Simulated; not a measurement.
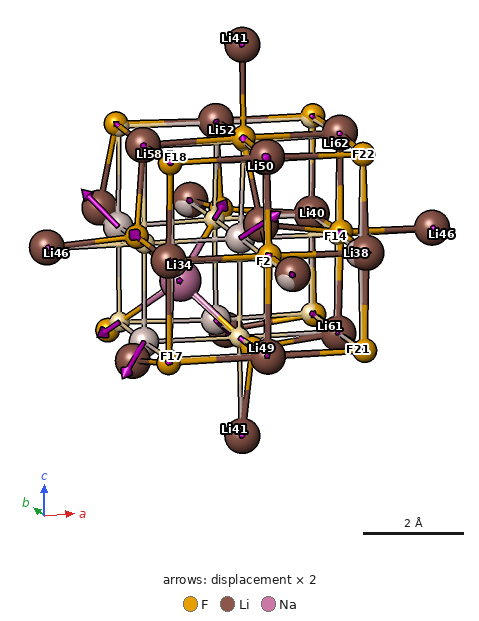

This is a relaxation of a defect cell of composition F32Li32Na. The starting structure is drawn faded, the final one solid; purple arrows show the displacements, magnified 2 times.

The picture is a ball-and-stick view of the atoms within 4.2 Å of the atom that moves most (axes of the cell of the calculation (origin shifted)), seen slightly off an axis.

Level of theory: DFT, PBEsol, PAW, plane waves. Settings: plane-wave cutoff 420 eV; k-point mesh 1 × 1 × 1; mesh shifted by (0.25, 0.25, 0.25); collinear spin; atoms relaxed in a fixed cell; force threshold 0.03 eV/Å; at most 80 steps.

### Atoms of which element are displaced furthest, and by how much?

Lithium: up to 0.58 Å, against 0.35 Å for fluorine.

### What did the optimiser do to the structure, and how much energy did it gain?

The atom that moves furthest is a Li atom (0.58 Å along [1 −1 1]). Largest moves by element: Li 0.58 Å, F 0.35 Å, Na 0.07 Å. The lattice vectors keep their values. Near-neighbour distances that change, for instance: Li–Na 1.680 → 2.297 Å, Li–Na 1.725 → 2.293 Å, F–Li 1.994 → 2.555 Å, F–Li 1.964 → 2.502 Å. Bond angles that change, for instance: F–Li–F 88.4° → 106.8°, F–Li–F 89.2° → 106.9°, F–Li–F 90.6° → 106.9°. Over 5 geometry steps the energy falls by 5.823 eV per cell of the calculation. The largest force component goes from 3.2 to 0.017 eV/Å. The run took 11 s on 1 × NVIDIA GB300 Max-Q with 8 threads of Arm Neoverse-V2, peak memory 1.8 GiB.

Limits of the set-up: the periodic images lie only 8.0 Å apart, so the values are limited by the cell's size.
